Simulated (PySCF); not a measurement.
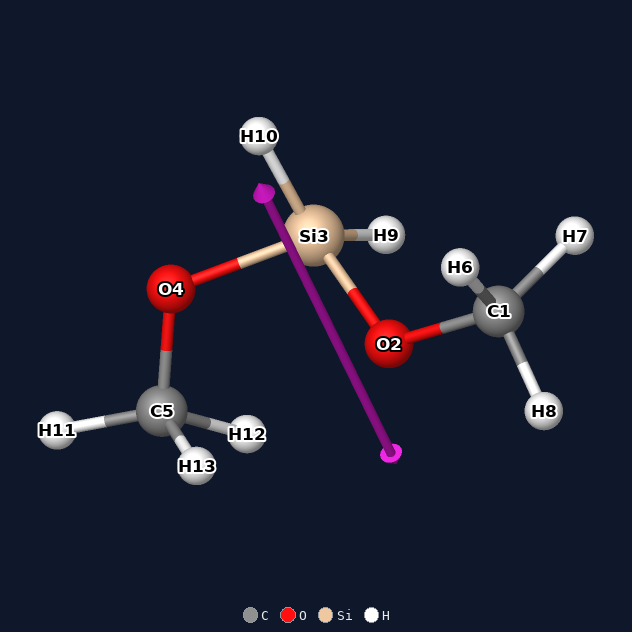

The double arrow shows the direction of the transition dipole to excited singlet state 4 (its length means nothing). Geometry: a distorted geometry made from a computed GFN2-xTB structure, not a minimum. Properties computed with TDDFT B3LYP/def2-SVPD, vertical, gas phase, core orbitals frozen in the response (PySCF 2.14.0).

> Give its energy, strength and character.

7.14 eV (174 nm), oscillator strength 0.015, mainly HOMO−1 → LUMO+1 (weight 0.90); transition dipole 0.74 D.

Timing: the TDDFT B3LYP/def2-SVPD run behind this (13 atoms in its input) took 22 s of wall time on one thread (processor not recorded).
